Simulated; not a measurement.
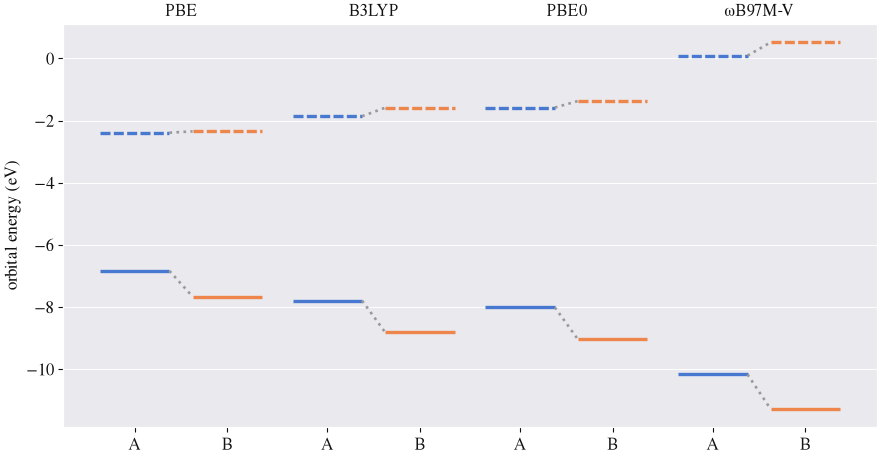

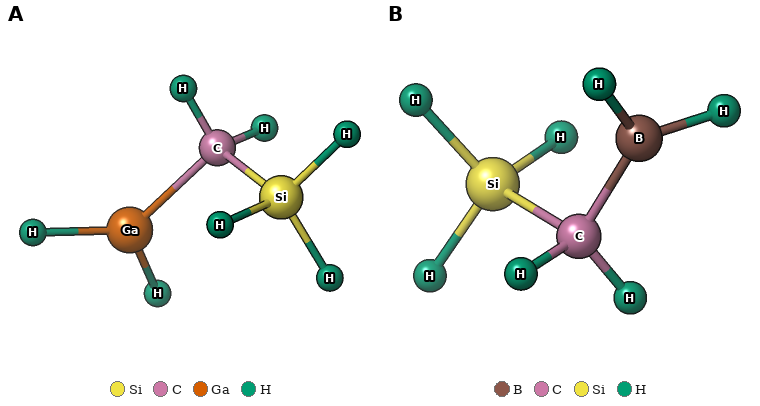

One change: A, CH₇GaSi (SMILES [SiH3][CH2][GaH2]), becomes B, CH₇BSi (SMILES BC[SiH3]). GaH₂ on C is replaced by BH₂. HOMO (solid) and LUMO (dashed) computed in def2-TZVPP at PBE0-D4/def2-TZVP geometries, both minima by their frequencies, gas phase. Empty levels above zero depend strongly on the basis.

**What does the change do to HOMO and LUMO?**

PBE: the HOMO falls by 0.83 eV, the LUMO rises by 0.04 eV, and the separation goes from 4.45 to 5.32 eV. B3LYP: the HOMO falls by 1.02 eV, the LUMO rises by 0.27 eV, and the separation goes from 5.94 to 7.24 eV. PBE0: the HOMO falls by 1.03 eV, the LUMO rises by 0.21 eV, and the separation goes from 6.43 to 7.68 eV. ωB97M-V: the HOMO falls by 1.11 eV, the LUMO rises by 0.43 eV, and the separation goes from 10.26 to 11.81 eV.

**Do the functionals agree on the effect?**

They agree on the direction for both levels; the HOMO shift lies between −1.11 and −0.83 eV and the LUMO shift between 0.04 and 0.43 eV, while the separations themselves differ by up to 6.5 eV between functionals.
